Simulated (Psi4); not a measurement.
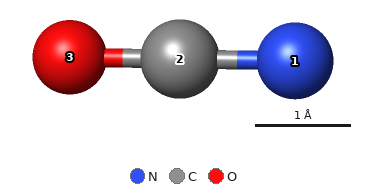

The input geometry (ball-and-stick view, seen on its broad side; atoms are numbered from 1 in the order of the input).

## Energy and gradient calculation, with input and output: CNO

- system: CNO, multiplicity 4, SMILES [N]=C=O
- method: BHLYP/cc-pVTZ, UKS (Psi4 1.11)

The geometry is that of the parent species in another charge or spin state. The geometry comes from this level: PBE0-D4/def2-TZVP.

The input (input.json)
```
{
 "schema_name": "qcschema_input",
 "schema_version": 1,
 "molecule": {
  "schema_name": "qcschema_molecule",
  "schema_version": 2,
  "symbols": ["N", "C", "O"],
  "geometry": [1.82963283, 0.79954312, 1.09452937, -0.02607822, -0.01133836, -0.01568473, -1.80355461, -0.78820477, -1.07903362],
  "molecular_charge": 0,
  "molecular_multiplicity": 4,
  "fix_symmetry": "c1",
  "fix_com": true,
  "fix_orientation": true
 },
 "driver": "gradient",
 "model": {
  "method": "bhhlyp",
  "basis": "cc-pVTZ"
 },
 "keywords": {
  "reference": "uks",
  "puream": true,
  "e_convergence": 1e-09,
  "d_convergence": 1e-08,
  "scf_type": "pk",
  "dft_radial_points": 99,
  "dft_spherical_points": 590,
  "maxiter": 100
 }
}
```

Machine: 1 thread of Intel Xeon @ 2.50GHz (Skylake/Cascade Lake), 12 GiB of memory available, shared host.

Launch command:
```bash
psi4 --qcschema input.json -n 1 --memory 1600MB
```

What the program printed
```
Psi4 1.11 release

gradient() will perform analytic gradient computation.

   => Loading Basis Set <=

    Name: CC-PVTZ
    Role: ORBITAL
    Keyword: BASIS

         ---------------------------------------------------------
                                   SCF
                              UKS Reference
                        1 Threads,   1525 MiB Core
         ---------------------------------------------------------

  ==> Geometry <==

    Molecular point group: c1
    Full point group: C1

    Geometry (in Bohr), charge = 0, multiplicity = 4:

       Center              X                  Y                   Z               Mass
    ------------   -----------------  -----------------  -----------------  -----------------
         N            1.829632830000     0.799543120000     1.094529370000    14.003074004430
         C           -0.026078220000    -0.011338360000    -0.015684730000    12.000000000000
         O           -1.803554610000    -0.788204770000    -1.079033620000    15.994914619570

  Running in c1 symmetry.

  Rotational constants: A = 316765575.00319  B =      0.39294  C =      0.39294 [cm^-1]
  Rotational constants: A = 9496393033999.03320  B =  11779.93484  C =  11779.93483 [MHz]
  Nuclear repulsion =   52.268880537421680

  Charge       = 0
  Multiplicity = 4
  Electrons    = 21
  Nalpha       = 12
  Nbeta        = 9

  ==> Algorithm <==

  SCF Algorithm Type is PK.
  DIIS enabled.
  MOM disabled.
  Fractional occupation disabled.
  Guess Type is SAD.
  Energy threshold   = 1.00e-09
  Density threshold  = 1.00e-08
  Integral threshold = 1.00e-12

  ==> Primary Basis <==

  Basis Set: CC-PVTZ
    Blend: CC-PVTZ
    Number of shells: 30
    Number of basis functions: 90
    Number of Cartesian functions: 105
    Spherical Harmonics?: true
    Max angular momentum: 3

  ==> DFT Potential <==

   => LibXC <=

    Version 7.1.2

   => Composite Functional: BHANDHLYP <=

    BHandHLYP Hyb-GGA Exchange-Correlation Functional

    Defined through Gaussian implementation.

    Deriv               =              1
    GGA                 =           TRUE
    Meta                =          FALSE

    Exchange Hybrid     =           TRUE
    MP2 Hybrid          =          FALSE

   => Exchange Functionals <=

    0.5000         Becke 88

   => Exact (HF) Exchange <=

    0.5000               HF

   => Correlation Functionals <=

    1.0000   Lee, Yang & Parr

   => LibXC Density Thresholds  <==

    XC_HYB_GGA_XC_BHANDHLYP:  1.00E-15

   => Molecular Quadrature <=

    Radial Scheme          =       TREUTLER
    Pruning Scheme         =           NONE
    Nuclear Scheme         =       TREUTLER

    Blocking Scheme        =         OCTREE
    BS radius alpha        =              1
    Pruning alpha          =              1
    Radial Points          =             99
    Spherical Points       =            590
    Total Points           =         167390
    Total Blocks           =           1293
    Max Points             =            256
    Max Functions          =             90
    Weights Tolerance      =       1.00E-15

  ==> Integral Setup <==

  Using in-core PK algorithm.
   Calculation information:
      Number of atoms:                   3
      Number of AO shells:              30
      Number of primitives:             78
      Number of atomic orbitals:       105
      Number of basis functions:        90

      Integral cutoff                 1.00e-12
      Number of threads:                 1

  Performing in-core PK
  Using 16773120 doubles for integral storage.
  We computed 108220 shell quartets total.
  Whereas there are 108345 unique shell quartets.

  ==> DiskJK: Disk-Based J/K Matrices <==

    J tasked:                  Yes
    K tasked:                  Yes
    wK tasked:                  No
    Memory [MiB]:              754
    Schwarz Cutoff:          1E-12

  Cached 100.0% of DFT collocation blocks in 0.381 [GiB].

  Minimum eigenvalue in the overlap matrix is 1.3422006810E-03.
  Reciprocal condition number of the overlap matrix is 2.9400324544E-04.
    Using symmetric orthogonalization.

  ==> Pre-Iterations <==

  SCF Guess: Superposition of Atomic Densities via on-the-fly atomic UHF (no occupation information).

   -------------------------
    Irrep   Nso     Nmo
   -------------------------
     A         90      90
   -------------------------
    Total      90      90
   -------------------------

  ==> Iterations <==

                        Total Energy        Delta E     RMS |[F,P]|

   @UKS iter SAD:  -167.26131170681879   -1.67261e+02   0.00000e+00
   @UKS iter   1:  -167.69139881012649   -4.30087e-01   3.45046e-03 ADIIS/DIIS
   @UKS iter   2:  -167.71989910024570   -2.85003e-02   2.40209e-03 ADIIS/DIIS
   @UKS iter   3:  -167.73220369291894   -1.23046e-02   1.18204e-03 ADIIS/DIIS
   @UKS iter   4:  -167.73644297106870   -4.23928e-03   3.39922e-04 ADIIS/DIIS
   @UKS iter   5:  -167.73712233562426   -6.79365e-04   8.10984e-05 DIIS
   @UKS iter   6:  -167.73718725901458   -6.49234e-05   4.20758e-05 DIIS
   @UKS iter   7:  -167.73720547957942   -1.82206e-05   1.60876e-05 DIIS
   @UKS iter   8:  -167.73721334449414   -7.86491e-06   9.37170e-06 DIIS
   @UKS iter   9:  -167.73721788407701   -4.53958e-06   3.76217e-06 DIIS
   @UKS iter  10:  -167.73721867220272   -7.88126e-07   7.02996e-07 DIIS
   @UKS iter  11:  -167.73721868171737   -9.51465e-09   1.15460e-07 DIIS
   @UKS iter  12:  -167.73721868182096   -1.03597e-10   3.22412e-08 DIIS
   @UKS iter  13:  -167.73721868183401   -1.30456e-11   1.51523e-08 DIIS
   @UKS iter  14:  -167.73721868183625   -2.24532e-12   5.32754e-09 DIIS
  Energy and wave function converged.

  ==> Post-Iterations <==

   Electrons on quadrature grid:
      Nalpha   =   12.0000000014 ; deviation = 1.352e-09
      Nbeta    =    9.0000000013 ; deviation = 1.292e-09
      Ntotal   =   21.0000000026 ; deviation = 2.644e-09

   @Spin Contamination Metric:   3.872519564E-02
   @S^2 Expected:                3.750000000E+00
   @S^2 Observed:                3.788725196E+00
   @S   Expected:                1.500000000E+00
   @S   Observed:                1.500000000E+00

    Orbital Energies [Eh]
    ---------------------

    Alpha Occupied:

       1A    -19.800910     2A    -14.921140     3A    -10.668991
       4A     -1.302773     5A     -1.144415     6A     -0.666383
       7A     -0.629480     8A     -0.599648     9A     -0.564972
      10A     -0.504507    11A     -0.472436    12A     -0.137685

    Alpha Virtual:

      13A      0.081018    14A      0.090880    15A      0.248384
      16A      0.301466    17A      0.313167    18A      0.402785
      19A      0.466817    20A      0.494402    21A      0.495888
      22A      0.565234    23A      0.629407    24A      0.630755
      25A      0.730442    26A      0.735991    27A      0.950724
      28A      0.993348    29A      1.001560    30A      1.031949
      31A      1.122477    32A      1.122732    33A      1.252826
      34A      1.618362    35A      1.618620    36A      1.621106
      37A      1.626137    38A      1.712661    39A      1.895694
      40A      2.054262    41A      2.072534    42A      2.152896
      43A      2.153368    44A      2.303739    45A      2.523736
      46A      2.684443    47A      2.684782    48A      2.876915
      49A      2.878159    50A      2.918798    51A      2.924133
      52A      2.994458    53A      2.997424    54A      3.170848
      55A      3.176140    56A      3.418964    57A      3.494417
      58A      3.566515    59A      3.567720    60A      3.943015
      61A      3.943039    62A      4.072251    63A      4.073073
      64A      4.363180    65A      4.363559    66A      4.457604
      67A      4.562246    68A      4.562734    69A      4.698405
      70A      5.044910    71A      5.045016    72A      5.206733
      73A      5.210030    74A      5.210041    75A      5.599926
      76A      5.602015    77A      5.712356    78A      5.712591
      79A      5.724222    80A      6.374806    81A      6.375134
      82A      6.596533    83A      6.883330    84A      6.886472
      85A      7.092280    86A      7.196924    87A      7.203196
      88A      7.310158    89A     13.032406    90A     13.959602

    Beta Occupied:

       1A    -19.773006     2A    -14.880607     3A    -10.658096
       4A     -1.241481     5A     -1.020661     6A     -0.618615
       7A     -0.502445     8A     -0.496536     9A     -0.480032

    Beta Virtual:

      10A     -0.161334    11A     -0.142028    12A      0.111460
      13A      0.157843    14A      0.183847    15A      0.256810
      16A      0.314794    17A      0.334920    18A      0.447672
      19A      0.478578    20A      0.539208    21A      0.549616
      22A      0.574023    23A      0.658879    24A      0.659529
      25A      0.770562    26A      0.780126    27A      0.976518
      28A      1.037318    29A      1.058597    30A      1.073707
      31A      1.196648    32A      1.196708    33A      1.272083
      34A      1.655098    35A      1.666675    36A      1.666915
      37A      1.671456    38A      1.740078    39A      1.912363
      40A      2.082865    41A      2.113758    42A      2.169075
      43A      2.187080    44A      2.336096    45A      2.545098
      46A      2.712695    47A      2.712851    48A      2.916113
      49A      2.916372    50A      2.945110    51A      2.971599
      52A      3.027124    53A      3.027638    54A      3.248029
      55A      3.266023    56A      3.447429    57A      3.518427
      58A      3.596661    59A      3.618054    60A      4.035695
      61A      4.035704    62A      4.120242    63A      4.136862
      64A      4.441976    65A      4.442176    66A      4.496775
      67A      4.677262    68A      4.677453    69A      4.726088
      70A      5.091376    71A      5.108090    72A      5.240144
      73A      5.260961    74A      5.260965    75A      5.632521
      76A      5.653651    77A      5.747041    78A      5.750038
      79A      5.751072    80A      6.456250    81A      6.456301
      82A      6.617544    83A      6.918987    84A      6.934645
      85A      7.114908    86A      7.217615    87A      7.237375
      88A      7.336158    89A     13.061111    90A     13.986870

    Final Occupation by Irrep:
              A
    DOCC [     9 ]
    SOCC [     3 ]
    NA   [    12 ]
    NB   [     9 ]

  @UKS Final Energy:  -167.73721868183625

   => Energetics <=

    Nuclear Repulsion Energy =             52.2688805374216798
    One-Electron Energy =                -331.1515856009676781
    Two-Electron Energy =                 121.9399243965046651
    DFT Exchange-Correlation Energy =     -10.7944380147949310
    Empirical Dispersion Energy =           0.0000000000000000
    VV10 Nonlocal Energy =                  0.0000000000000000
    Total Energy =                       -167.7372186818362536

  UHF NO Occupations:
  HONO-2 :   10  A 1.0000000
  HONO-1 :   11  A 1.0000000
  HONO-0 :   12  A 1.0000000
  LUNO+0 :   13  A 0.0135354
  LUNO+1 :   14  A 0.0027137
  LUNO+2 :   15  A 0.0023071
  LUNO+3 :   16  A 0.0006147

Computation Completed

Properties will be evaluated at   0.000000,   0.000000,   0.000000 [a0]

Properties computed using the SCF density matrix

 Multipole Moments:

 ------------------------------------------------------------------------------------
     Multipole            Electronic (a.u.)      Nuclear  (a.u.)        Total (a.u.)
 ------------------------------------------------------------------------------------

 L = 1.  Multiply by 2.5417464519 to convert [e a0] to [Debye]
 Dipole X            :          1.8364751           -1.7774764            0.0589987
 Dipole Y            :          0.8024440           -0.7768665            0.0255775
 Dipole Z            :          1.1000400           -1.0646717            0.0353682
 Magnitude           :                                                    0.0733892

 ------------------------------------------------------------------------------------

	total time  =         14 seconds =       0.23 minutes

         ------------------------------------------------------------
                                   SCF GRAD
         ------------------------------------------------------------

  ==> Geometry <==

    Molecular point group: c1
    Full point group: C1

    Geometry (in Bohr), charge = 0, multiplicity = 4:

       Center              X                  Y                   Z               Mass
    ------------   -----------------  -----------------  -----------------  -----------------
         N            1.829632830000     0.799543120000     1.094529370000    14.003074004430
         C           -0.026078220000    -0.011338360000    -0.015684730000    12.000000000000
         O           -1.803554610000    -0.788204770000    -1.079033620000    15.994914619570

  Nuclear repulsion =   52.268880537421680

  ==> Basis Set <==

  Basis Set: CC-PVTZ
    Blend: CC-PVTZ
    Number of shells: 30
    Number of basis functions: 90
    Number of Cartesian functions: 105
    Spherical Harmonics?: true
    Max angular momentum: 3

  ==> DirectJKGrad: Integral-Direct SCF Gradients <==

    Gradient:                    1
    J tasked:                  Yes
    K tasked:                  Yes
    wK tasked:                  No
    Integrals threads:           1
    Schwarz Cutoff:          1E-12

  ==> DFT Potential <==

   => LibXC <=

    Version 7.1.2

   => Composite Functional: BHANDHLYP <=

    BHandHLYP Hyb-GGA Exchange-Correlation Functional

    Defined through Gaussian implementation.

    Deriv               =              1
    GGA                 =           TRUE
    Meta                =          FALSE

    Exchange Hybrid     =           TRUE
    MP2 Hybrid          =          FALSE

   => Exchange Functionals <=

    0.5000         Becke 88

   => Exact (HF) Exchange <=

    0.5000               HF

   => Correlation Functionals <=

    1.0000   Lee, Yang & Parr

   => LibXC Density Thresholds  <==

    XC_HYB_GGA_XC_BHANDHLYP:  1.00E-15

   => Molecular Quadrature <=

    Radial Scheme          =       TREUTLER
    Pruning Scheme         =           NONE
    Nuclear Scheme         =       TREUTLER

    Blocking Scheme        =         OCTREE
    BS radius alpha        =              1
    Pruning alpha          =              1
    Radial Points          =             99
    Spherical Points       =            590
    Total Points           =         167390
    Total Blocks           =           1293
    Max Points             =            256
    Max Functions          =             90
    Weights Tolerance      =       1.00E-15

  -Total Gradient:
     Atom            X                  Y                   Z
    ------   -----------------  -----------------  -----------------
       1       -0.186530664789    -0.081458535375    -0.111612625620
       2        0.129336684293     0.056410191082     0.077415070521
       3        0.057193992670     0.025048351289     0.034197561794

	total time  =          8 seconds =       0.13 minutes

    Psi4 run time: 0:00:21.95
```

File result.json
```
{
 "driver": "gradient",
 "model": {
  "method": "bhhlyp",
  "basis": "cc-pVTZ"
 },
 "success": true,
 "return_result": [-0.18653066478886549, -0.08145853537453418, -0.11161262562023742, 0.12933668429340506, 0.05641019108166673, 0.0774150705210984, 0.057193992670085125, 0.025048351289250204, 0.034197561794166415],
 "properties": {
  "calcinfo_nbasis": 90,
  "calcinfo_nmo": 90,
  "calcinfo_nalpha": 12,
  "calcinfo_nbeta": 9,
  "calcinfo_natom": 3,
  "nuclear_repulsion_energy": 52.26888053742168,
  "return_energy": -167.73721868183625,
  "return_gradient": [-0.18653066478886549, -0.08145853537453418, -0.11161262562023742, 0.12933668429340506, 0.05641019108166673, 0.0774150705210984, 0.057193992670085125, 0.025048351289250204, 0.034197561794166415],
  "scf_one_electron_energy": -331.1515856009677,
  "scf_two_electron_energy": 121.93992439650467,
  "scf_xc_energy": -10.794438014794931,
  "scf_dipole_moment": [0.058998722322157304, 0.025577493076264446, 0.035368211543281625],
  "scf_total_energy": -167.73721868183625,
  "scf_total_gradient": [-0.18653066478886549, -0.08145853537453418, -0.11161262562023742, 0.12933668429340506, 0.05641019108166673, 0.0774150705210984, 0.057193992670085125, 0.025048351289250204, 0.034197561794166415],
  "scf_iterations": 14
 }
}
```

Key numbers

- outcome: converged
- total energy: −167.737219 hartree
- basis functions: 90
- largest force: 11.937 eV/Å
- ⟨S²⟩: 3.789
- dipole moment: 0.19 D
- wall time: 23 s
- peak memory: 0.74 GiB
